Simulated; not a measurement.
# Calculations on C₃H₇NO₂

## 1. Relaxation

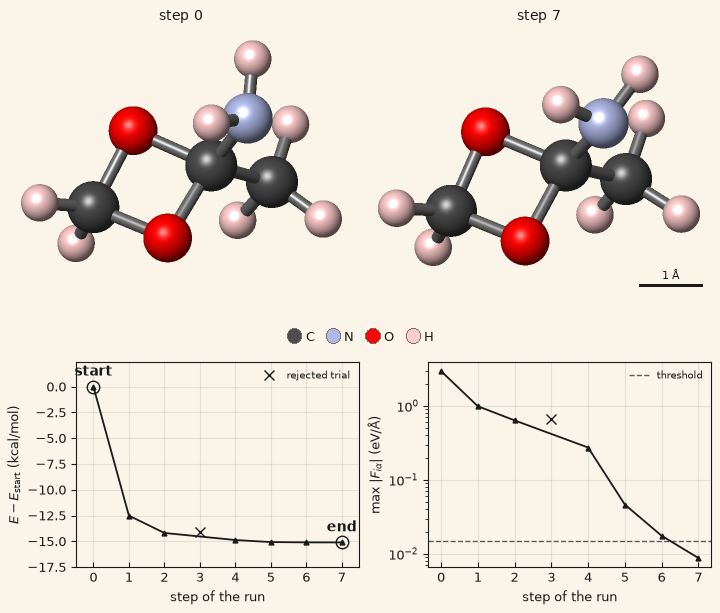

First and last geometry of a relaxation of C₃H₇NO₂, with the history of the run. The picture is a ball-and-stick view, seen from a free direction.

The run was meant to prepare an end point of a later path (inversion) calculation, from a guessed geometry; whether the relaxed structure still is that end point isn't judged here.

Level of theory: RKS PBE/def2-SVP. (no spin polarisation; force threshold 0.015 eV/Å; at most 40 steps)

Did the run converge, and what did it change?

It converged. After 6 accepted moves (7 points after the start) the energy has fallen by 15.1 kcal/mol. Largest force component: 3 eV/Å at the start, 0.0088 eV/Å at the end. The line search rejected the trial step at point 3 of the run, counted from 0. The atom that moves furthest after the best rigid fit is an H atom (0.53 Å). Largest moves by element: H 0.53 Å, O 0.15 Å, N 0.11 Å, C 0.08 Å. Near-neighbour distances that change, for instance: C–H 1.175 → 1.105 Å, C–O 1.408 → 1.477 Å, C–H 1.058 → 1.107 Å, H–N 0.981 → 1.024 Å. Bond angles that change, for instance: N–C–O 108.7° → 116.5°, C–C–O 118.9° → 111.2°, O–C–O 88.7° → 94.0°. Among other motions, torsion angles change about C–N by about 30°. Cost: 15 s on 2 threads of Intel(R) Xeon(R) Platinum 8488C (Sapphire Rapids), with other jobs on the host, peak memory 0.17 GiB.

## 2. Relaxation

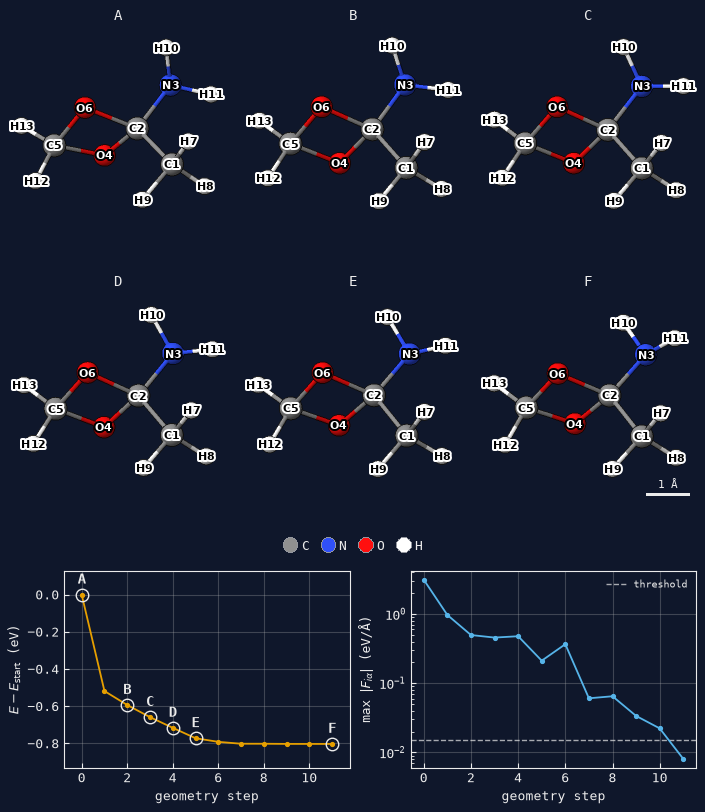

Frames of a relaxation of C3H7NO2, marked on the history of the run. The picture is a ball-and-stick view, seen at a tilt.

The run was meant to prepare an end point of a later path (inversion) calculation, from a guessed geometry; whether the relaxed structure still is that end point isn't judged here.

Level of theory: RKS PBE/def2-SVP. (no spin polarisation; force threshold 0.015 eV/Å; at most 40 steps)

Describe the path.

The atom that moves furthest after the best rigid fit is H10 (1.01 Å). By element the largest moves are H 1.01 Å, N 0.16 Å, C 0.14 Å, O 0.14 Å. Near-neighbour distances that change, for instance: C1–H9 1.175 → 1.105 Å, C1–H7 1.058 → 1.109 Å, N3–H11 0.981 → 1.024 Å, C2–O4 1.408 → 1.446 Å. Bond angles that change, for instance: C1–C2–O4 118.9° → 113.4°, O4–C5–H12 118.2° → 112.7°, O4–C5–O6 88.7° → 94.0°. Among other motions, torsion angles change about C2–N3 by about 70°. Over 11 geometry steps the energy falls by 0.803 eV. The largest force component goes from 3.1 to 0.0081 eV/Å. From step 0 to 2: H10 moves most (0.28 Å), energy −0.593 eV. From step 2 to 3: H11 moves most (0.20 Å), energy −0.065 eV. From step 3 to 4: H10 moves most (0.20 Å), energy −0.057 eV. From step 4 to 5: H10 moves most (0.20 Å), energy −0.056 eV. From step 5 to 11: H atoms move most (0.26 Å), energy −0.031 eV.

```json
{"step": "0", "E − E(0), eV": "0.0000", "largest force component, eV/Å": "3.1450"}
{"step": "1", "E − E(0), eV": "-0.5182", "largest force component, eV/Å": "0.9725"}
{"step": "2", "E − E(0), eV": "-0.5932", "largest force component, eV/Å": "0.4986"}
{"step": "3", "E − E(0), eV": "-0.6584", "largest force component, eV/Å": "0.4580"}
{"step": "4", "E − E(0), eV": "-0.7159", "largest force component, eV/Å": "0.4790"}
{"step": "5", "E − E(0), eV": "-0.7718", "largest force component, eV/Å": "0.2122"}
{"step": "6", "E − E(0), eV": "-0.7913", "largest force component, eV/Å": "0.3673"}
{"step": "7", "E − E(0), eV": "-0.8014", "largest force component, eV/Å": "0.0607"}
{"step": "8", "E − E(0), eV": "-0.8015", "largest force component, eV/Å": "0.0649"}
{"step": "9", "E − E(0), eV": "-0.8024", "largest force component, eV/Å": "0.0338"}
{"step": "10", "E − E(0), eV": "-0.8025", "largest force component, eV/Å": "0.0223"}
{"step": "11", "E − E(0), eV": "-0.8025", "largest force component, eV/Å": "0.0081"}
```

## 3. Path

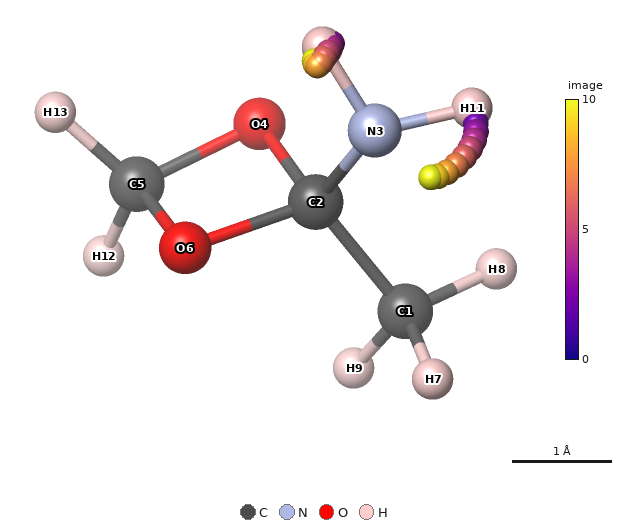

NEB run on C$_{3}$H$_{7}$NO$_{2}$. Images are numbered from 0 (start) to 10 (end). The start is drawn whole; smaller spheres mark the moving atoms (H) in the later images, joined by lines and coloured by the number of the image. A ball-and-stick model, seen from a free direction.

Method: RKS PBE/def2-SVP. Set-up: 9 movable images; climbing image; force threshold 0.05 eV/Å; iteration limit 60; starting path through a guess of the saddle point.

Describe the path and its energy.

Answer. The motion is an umbrella inversion at the N atom. No bond forms or breaks between the ends. Among the angles between lasting bonds that change up to the highest image: C–N–H 113.5° → 121.8°, H–N–H 110.6° → 118.8°. The two ends have the same energy, and the highest point, image 5, lies 0.062 eV above the start. The band converged in 11 iterations, with a climbing image at the top. At the top, the vibrational analysis gives one imaginary mode (427i cm⁻¹), as a transition state must have.

Cost: 2.9 min on 2 threads of Intel(R) Xeon(R) Platinum 8488C (Sapphire Rapids) (shared host), peak memory 0.18 GiB.
